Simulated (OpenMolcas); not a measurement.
**Single-point calculation of C3H3N**

The run: single-point calculation of C3H3N. Method and program: HF/aug-pcseg-1, RHF (OpenMolcas 26.06).

The geometry comes from this level: PBE0-D4/def2-TZVP.

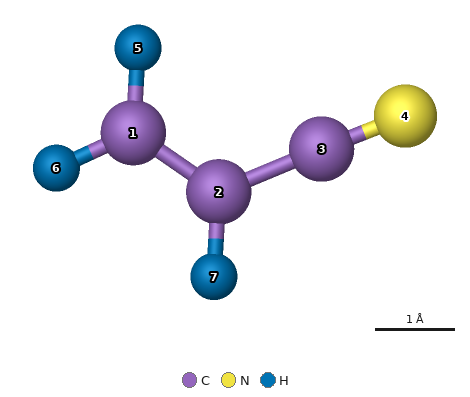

*The structure (ball-and-stick view, seen on its broad side; atoms are numbered from 1 in the order of the input).*

Summary

| quantity | value |
| --- | --- |
| outcome | converged |
| total energy | −169.730331 hartree |
| basis functions | 119 |
| HOMO | −10.89 eV |
| LUMO | 0.64 eV |
| dipole moment | 4.38 debye |
| hardware | 1 thread of Arm Neoverse V2, 24 GiB of memory available, shared host |
| wall time | 18 s |
| peak memory | 0.75 GiB |

Input
```
&GATEWAY
 BASLIB
 $CurrDir
 COORD
 7
 angstrom
 C       -0.540840       0.829550      -0.350560
 C        0.371580       0.105220       0.289410
 C        0.413320      -1.315880       0.218830
 N        0.465120      -2.465750       0.175380
 H       -1.304630       0.366690      -0.963300
 H       -0.540500       1.909410      -0.272510
 H        1.135950       0.570750       0.902750
 BASIS
 aug-pcseg-1
 GROUP
 NoSym

&SEWARD

&SCF
 THRESHOLDS
 1e-11 1e-08 1e-08 1e-07
 PRORBITALS
 1 1
```

Command:
```bash
export MOLCAS_MEM=1860
pymolcas job.input > job.log
```

Output
```
--- Start Module: gateway ---

                                              &GATEWAY

                       available to each process: 1.9 GB of memory, 1 thread

 Basis Set     1 Label: C.AUG-PCSEG-1
 Basis set is read from library:.
 basistype.tbl is not found

 Basis Set     2 Label: N.AUG-PCSEG-1
 Basis set is read from library:.
 basistype.tbl is not found

 Basis Set     3 Label: H.AUG-PCSEG-1
 Basis set is read from library:.
 basistype.tbl is not found

++    Symmetry information:
      ---------------------

                    Character Table for C1

                             E
                    a        1  x, y, xy, Rz, z, xz, Ry, yz, Rx, I
--

++    Basis set information:
      ----------------------

      Basis set label: C.AUG-PCSEG-1.........

      Electronic valence basis set:
      ------------------
      Associated Effective Charge   6.000000 au
      Associated Actual Charge      6.000000 au
      Nuclear Model: Point charge

      Shell  nPrim  nBasis  Cartesian Spherical Contaminant
         s       9       4        X
         p       5       3        X
         d       2       2                 X

      Basis set label: N.AUG-PCSEG-1.........

      Electronic valence basis set:
      ------------------
      Associated Effective Charge   7.000000 au
      Associated Actual Charge      7.000000 au
      Nuclear Model: Point charge

      Shell  nPrim  nBasis  Cartesian Spherical Contaminant
         s       9       4        X
         p       5       3        X
         d       2       2                 X

      Basis set label: H.AUG-PCSEG-1.........

      Electronic valence basis set:
      ------------------
      Associated Effective Charge   1.000000 au
      Associated Actual Charge      1.000000 au
      Nuclear Model: Point charge

      Shell  nPrim  nBasis  Cartesian Spherical Contaminant
         s       5       3        X
         p       2       2        X
--

++    Molecular structure info:
      -------------------------

                    ************************************************
                    **** Cartesian Coordinates / bohr, angstrom ****
                    ************************************************

     Center  Label                x              y              z                     x              y              z
        1      C1              -1.022039       1.567622      -0.662462             -0.540840       0.829550      -0.350560
        2      C2               0.702184       0.198837       0.546906              0.371580       0.105220       0.289410
        3      C3               0.781062      -2.486653       0.413529              0.413320      -1.315880       0.218830
        4      N4               0.878949      -4.659592       0.331420              0.465120      -2.465750       0.175380
        5      H5              -2.465393       0.692944      -1.820373             -1.304630       0.366690      -0.963300
        6      H6              -1.021397       3.608262      -0.514969             -0.540500       1.909410      -0.272510
        7      H7               2.146634       1.078561       1.705950              1.135950       0.570750       0.902750

                    ***************************************
                    *    InterNuclear Distances / bohr    *
                    ***************************************

               1 C1            2 C2            3 C3            4 N4            5 H5            6 H6
    1 C1       0.000000
    2 C2       2.511791        0.000000
    3 C3       4.565750        2.689957        0.000000
    4 N4       6.586331        4.866417        2.176692        0.000000
    5 H5       2.046727        3.985185        5.063558        6.668169        0.000000
    6 H6       2.045963        3.965160        6.423313        8.525556        3.505465        0.000000
    7 H7       3.986108        2.050301        4.030619        6.035127        5.818458        4.622585

               7 H7
    7 H7       0.000000

                    *******************************************
                    *    InterNuclear Distances / angstrom    *
                    *******************************************

               1 C1            2 C2            3 C3            4 N4            5 H5            6 H6
    1 C1       0.000000
    2 C2       1.329182        0.000000
    3 C3       2.416091        1.423464        0.000000
    4 N4       3.485336        2.575197        1.151856        0.000000
    5 H5       1.083081        2.108869        2.679520        3.528643        0.000000
    6 H6       1.082677        2.098272        3.399071        4.511530        1.855012        0.000000
    7 H7       2.109357        1.084973        2.132912        3.193652        3.078996        2.446167

               7 H7
    7 H7       0.000000

                    **************************************
                    *    Valence Bond Angles / degree    *
                    **************************************
                          Atom centers                 Phi
                      2 C2       1 C1       5 H5       121.57
                      2 C2       1 C1       6 H6       120.57
                      5 H5       1 C1       6 H6       117.86
                      1 C1       2 C2       3 C3       122.70
                      1 C1       2 C2       7 H7       121.46
                      3 C3       2 C2       7 H7       115.83
                      2 C2       3 C3       4 N4       178.87

           ***************************************************************
           *              Valence Dihedral Angles / degree               *
           ***************************************************************
                    Atom centers                       Phi1     Phi2     Theta
           5 H5       1 C1       2 C2       7 H7        121.57   121.46   180.00
           6 H6       1 C1       2 C2       7 H7        120.57   121.46    -0.00
           3 C3       2 C2       1 C1       5 H5        122.70   121.57    -0.00
           3 C3       2 C2       1 C1       6 H6        122.70   120.57   180.00
           1 C1       2 C2       3 C3       4 N4        122.70   178.87   179.97
           4 N4       3 C3       2 C2       7 H7        178.87   115.83    -0.03
--

            Nuclear Potential Energy             90.52937063 au

--- Stop Module: gateway /rc=_RC_ALL_IS_WELL_ ---

--- Start Module: seward ---

                                              &SEWARD

                       available to each process: 1.9 GB of memory, 1 thread

               SEWARD will generate:
                  Multipole Moment integrals up to order  2
                  Kinetic Energy integrals
                  Nuclear Attraction integrals (point charge)
                  One-Electron Hamiltonian integrals
                  Velocity integrals
                  Orbital angular momentum around (  0.3110  -1.2912   0.1430 )
                  Velocity quadrupole around (  0.3110  -1.2912   0.1430 )
                  Two-Electron Repulsion integrals

                   Integrals are discarded if absolute value <: 1.00E-14
                   Integral cutoff threshold is set to       <: 1.00E-16

            Nuclear Potential Energy             90.52937063 au

      Basis set specifications :
      Symmetry species         a
      Basis functions          119

--- Stop Module: seward /rc=_RC_ALL_IS_WELL_ ---
--- Module seward spent 4 seconds ---

--- Start Module: scf ---

                                                &SCF

                       available to each process: 1.9 GB of memory, 1 thread

++    Input section:
      --------------

      Header of the integral files:

      Cartesian coordinates in angstrom:
      -----------------------------------------------------
      No.  Label        X            Y            Z
      -----------------------------------------------------
       1   C1        -0.54084000   0.82955000  -0.35056000
       2   C2         0.37158000   0.10522000   0.28941000
       3   C3         0.41332000  -1.31588000   0.21883000
       4   N4         0.46512000  -2.46575000   0.17538000
       5   H5        -1.30463000   0.36669000  -0.96330000
       6   H6        -0.54050000   1.90941000  -0.27251000
       7   H7         1.13595000   0.57075000   0.90275000
      -----------------------------------------------------
      Nuclear repulsion energy =   90.52937063
--

++    Orbital specifications:
      -----------------------

      Symmetry species               1
                                     a
      Frozen orbitals                0
      Occupied orbitals             14
      Secondary orbitals           105
      Deleted orbitals               0
      Total number of orbitals     119
      Number of basis functions    119
--

      Molecular charge                           0.000

++    Optimization specifications:
      ----------------------------

      SCF Algorithm: Conventional
      Minimized density differences are used
      Number of density matrices in core                 5
      Maximum number of NDDO SCF iterations            400
      Maximum number of HF SCF iterations              400
      Threshold for SCF energy change             1.00E-11
      Threshold for density matrix                1.00E-08
      Threshold for Fock matrix                   1.00E-08
      Threshold for linear dependence             1.00E-09
      Threshold at which DIIS is turned on        1.50E-01
      Maximum depth in the DIIS procedure                5
      Maximum depth in the BFGS Hessian update          30
      Threshold at which QNR/C2DIIS is turned on  7.50E-02
      Threshold for Norm(delta) (QNR/C2DIIS)      1.00E-07
      All orbitals punched on: SCFORB
--

      Input vectors read from INPORB
      Orbital file label: *Guess orbitals

++ Convergence information
                                   SCF        iterations: Energy and convergence statistics

Iter     Tot. SCF        One-elec.       Two-elec.     Energy      Max Dij or  Max Fij      DNorm      TNorm      AccCon     Time
         Energy          Energy          Energy        Change      Delta Norm                                                in Sec.
   1  -169.048519506  -403.871905515   144.294015377   0.00E+00    4.08E-01*   1.98E-01*    5.86E+00   1.26E+02   None         0.
   2  -169.344145287  -408.570217122   148.696701202  -2.96E-01*   2.18E-01*   1.06E-01*    4.72E+00   1.29E+02   EDIIS        1.
   3  -169.659448110  -407.215885518   147.027066775  -3.15E-01*   1.29E-01*   5.01E-02*    2.75E+00   1.28E+02   EDIIS        0.
   4  -169.692278055  -407.432979517   147.211330829  -3.28E-02*   1.44E-02*   2.18E-02*    7.01E-01   1.28E+02   c2DIIS       0.
   5  -169.730079606  -407.334159908   147.074709670  -3.78E-02*   9.97E-03*   2.30E-03*    1.72E-01   1.28E+02   QNRc2DIIS    1.
   6  -169.730273629  -407.353298626   147.093654365  -1.94E-04*   6.86E-03*   1.37E-03*    4.15E-02   1.28E+02   QNRc2DIIS    0.
   7  -169.730323159  -407.350385460   147.090691668  -4.95E-05*   1.50E-03*   4.97E-04*    2.11E-02   1.28E+02   QNRc2DIIS    0.
   8  -169.730329080  -407.347866289   147.088166576  -5.92E-06*   1.10E-03*   1.97E-04*    5.16E-03   1.28E+02   QNRc2DIIS    0.
   9  -169.730330544  -407.348760405   147.089059228  -1.46E-06*   8.52E-04*   1.00E-04*    2.32E-03   1.28E+02   QNRc2DIIS    0.
  10  -169.730331069  -407.349334219   147.089632518  -5.25E-07*   2.40E-04*   3.01E-05*    1.52E-03   1.28E+02   QNRc2DIIS    0.
  11  -169.730331115  -407.349079401   147.089377654  -4.63E-08*   5.66E-05*   1.05E-05*    9.17E-04   1.28E+02   QNRc2DIIS    0.
  12  -169.730331120  -407.349158757   147.089457004  -4.71E-09*   1.46E-05*   3.33E-06*    3.06E-04   1.28E+02   QNRc2DIIS    0.
  13  -169.730331120  -407.349181778   147.089480025  -4.93E-10*   8.02E-06*   1.01E-06*    7.20E-05   1.28E+02   QNRc2DIIS    0.
  14  -169.730331120  -407.349142462   147.089440710  -6.66E-11*   1.46E-06*   2.92E-07*    4.47E-05   1.28E+02   QNRc2DIIS    0.
  15  -169.730331120  -407.349163353   147.089461600  -2.90E-12    6.26E-07*   1.06E-07*    2.63E-05   1.28E+02   QNRc2DIIS    0.
  16  -169.730331120  -407.349157985   147.089456232  -2.56E-12    1.64E-07*   2.42E-08*    5.18E-04   1.28E+02   QNRc2DIIS    0.
  17  -169.730331120  -407.349158853   147.089457101   9.09E-13*   1.93E-08    3.48E-09     1.53E-03   1.28E+02   QNRc2DIIS    0.
  18  -169.730331120  -407.349158838   147.089457085   1.14E-13*   4.42E-09    8.41E-10     2.29E-03   1.28E+02   QNRc2DIIS    1.
  19  -169.730331120  -407.349158834   147.089457081   2.27E-13*   1.05E-09    2.37E-10     1.33E-04   1.28E+02   QNRc2DIIS    0.
  20  -169.730331120  -407.349158835   147.089457082  -7.96E-13    3.71E-10    4.96E-11     2.79E-03   1.28E+02   QNRc2DIIS    0.

       Convergence after  20 Iterations
--

 *****************************************************************************************************************************
 *                                             SCF/KS-DFT Program, Final results                                             *
 *                                                       Final Results                                                       *
 *****************************************************************************************************************************

::    Total SCF energy                               -169.7303311201
      One-electron energy                            -407.3491588345
      Two-electron energy                             147.0894570817
      Nuclear repulsion energy                         90.5293706327
      Kinetic energy (interpolated)                   169.7729976213
      Virial theorem                                    0.9997486850
      Total spin, S(S+1)                                0.0000000000
      Total spin, S                                     0.0000000000
      Max non-diagonal density matrix element           0.0000000003
      Max non-diagonal Fock matrix element              0.0000000000

      All orbitals with orbital energies smaller than  E(LUMO)+0.5 are printed

++    Molecular orbitals:
      -------------------

      Title: SCF orbitals

      Molecular orbitals for symmetry species 1: a

          Orbital            1         2         3         4         5         6         7         8         9        10
          Energy          -15.5712  -11.2866  -11.2793  -11.2759   -1.2322   -1.1072   -0.8914   -0.7326   -0.6661   -0.5888
          Occ. No.          2.0000    2.0000    2.0000    2.0000    2.0000    2.0000    2.0000    2.0000    2.0000    2.0000

          Orbital           11        12        13        14        15        16        17        18        19        20
          Energy           -0.5569   -0.5228   -0.4742   -0.4001    0.0234    0.0366    0.0451    0.0584    0.0782    0.0843
          Occ. No.          2.0000    2.0000    2.0000    2.0000    0.0000    0.0000    0.0000    0.0000    0.0000    0.0000

          Orbital           21        22        23        24        25        26        27        28        29        30
          Energy            0.0869    0.1060    0.1078    0.1182    0.1184    0.1258    0.1343    0.1496    0.1671    0.1862
          Occ. No.          0.0000    0.0000    0.0000    0.0000    0.0000    0.0000    0.0000    0.0000    0.0000    0.0000

          Orbital           31        32        33        34        35        36        37        38        39        40
          Energy            0.1934    0.2096    0.2222    0.2317    0.2376    0.2410    0.2548    0.2558    0.2651    0.2728
          Occ. No.          0.0000    0.0000    0.0000    0.0000    0.0000    0.0000    0.0000    0.0000    0.0000    0.0000

          Orbital           41        42        43        44        45        46        47        48        49        50
          Energy            0.2869    0.2911    0.3213    0.3381    0.3491    0.3670    0.3830    0.3853    0.4159    0.4240
          Occ. No.          0.0000    0.0000    0.0000    0.0000    0.0000    0.0000    0.0000    0.0000    0.0000    0.0000

          Orbital           51        52        53        54        55        56        57        58
          Energy            0.4371    0.4512    0.4601    0.4712    0.4806    0.4900    0.4954    0.5196
          Occ. No.          0.0000    0.0000    0.0000    0.0000    0.0000    0.0000    0.0000    0.0000

--

++    Molecular charges:
      ------------------

      Mulliken charges per centre and basis function type
      ---------------------------------------------------

                C1      C2      C3      N4      H5      H6      H7
      1s       3.0370  3.4399  3.2194  3.8992  0.7076  0.7212  0.6727
      2px      0.9789  1.1796  0.8198  1.3087 -0.0040 -0.0088  0.0148
      2pz      0.9533  1.1810  0.8246  1.2962 -0.0157 -0.0086  0.0081
      2py      1.0143  0.9925  0.7320  1.3245  0.0079  0.0295  0.0060
      3d2+    -0.0098  0.0041 -0.0398  0.0107  0.0000  0.0000  0.0000
      3d1+     0.0094  0.0130  0.0012  0.0000  0.0000  0.0000  0.0000
      3d0     -0.0111  0.0143 -0.0129  0.0034  0.0000  0.0000  0.0000
      3d1-    -0.0053 -0.0837 -0.1121  0.0483  0.0000  0.0000  0.0000
      3d2-    -0.0132 -0.0967 -0.1018  0.0501  0.0000  0.0000  0.0000
      Total    5.9535  6.6440  5.3305  7.9412  0.6959  0.7333  0.7017

      N-E      0.0465 -0.6440  0.6695 -0.9412  0.3041  0.2667  0.2983

      Total electronic charge=   28.000000

      Total            charge=   -0.000000
--

++    Molecular properties:
      ---------------------

      Charge (e):
                      =   -0.0000
      Dipole Moment (debye):
      Origin of the operator (angstrom)=    0.1646   -0.6833    0.0757
                   X= -5.8864E-01               Y=  4.3353E+00               Z= -1.3452E-01           Total=  4.3772E+00
      Quadrupole Moment (debye*angstrom):
      Origin of the operator (angstrom)=    0.1646   -0.6833    0.0757
                  XX= -2.2815E+01              XY=  3.1168E-01              XZ=  2.2367E+00              YY= -2.7144E+01
                  YZ=  1.3526E-01              ZZ= -2.4028E+01
      In traceless form (debye*angstrom)
                  XX=  2.7706E+00              XY=  4.6753E-01              XZ=  3.3551E+00              YY= -3.7222E+00
                  YZ=  2.0289E-01              ZZ=  9.5160E-01
--

--- Stop Module: scf /rc=_RC_ALL_IS_WELL_ ---
--- Module scf spent 12 seconds ---

.##################.
.# Happy landing! #.
.##################.

    Timing: Wall=17.29 User=14.21 System=3.07
```

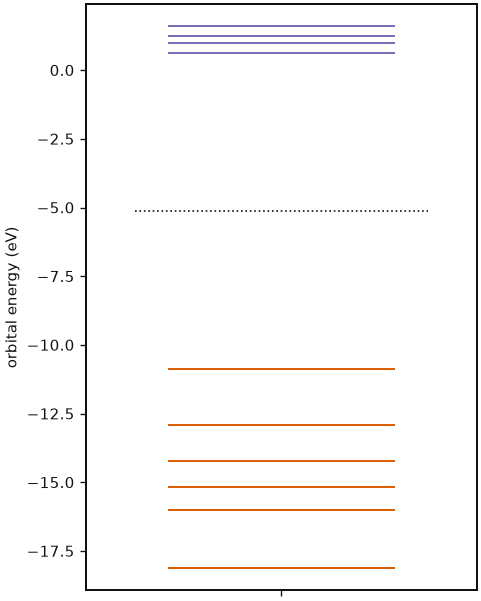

*Orbital energies near the frontier; the dotted line parts filled from empty levels, and levels within 0.02 eV of each other stand side by side.*

Highest filled −10.89 eV, lowest empty 0.64 eV, 11.53 eV apart.

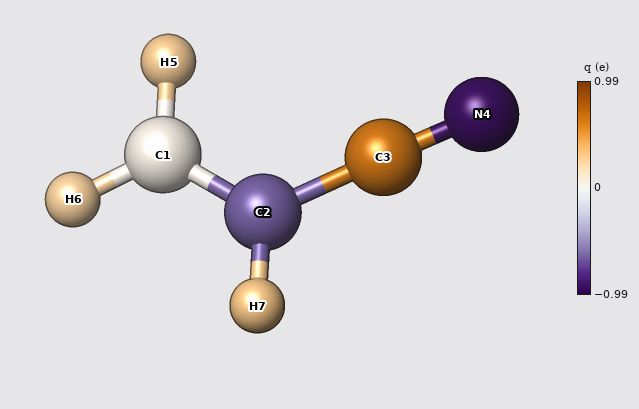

*Mulliken charges, as the colour of each atom (ball-and-stick view, seen at a tilt; atoms are numbered from 1 in the order of the input).*

By element: C −0.64 to +0.67, N −0.94 and H +0.27 to +0.30 e.
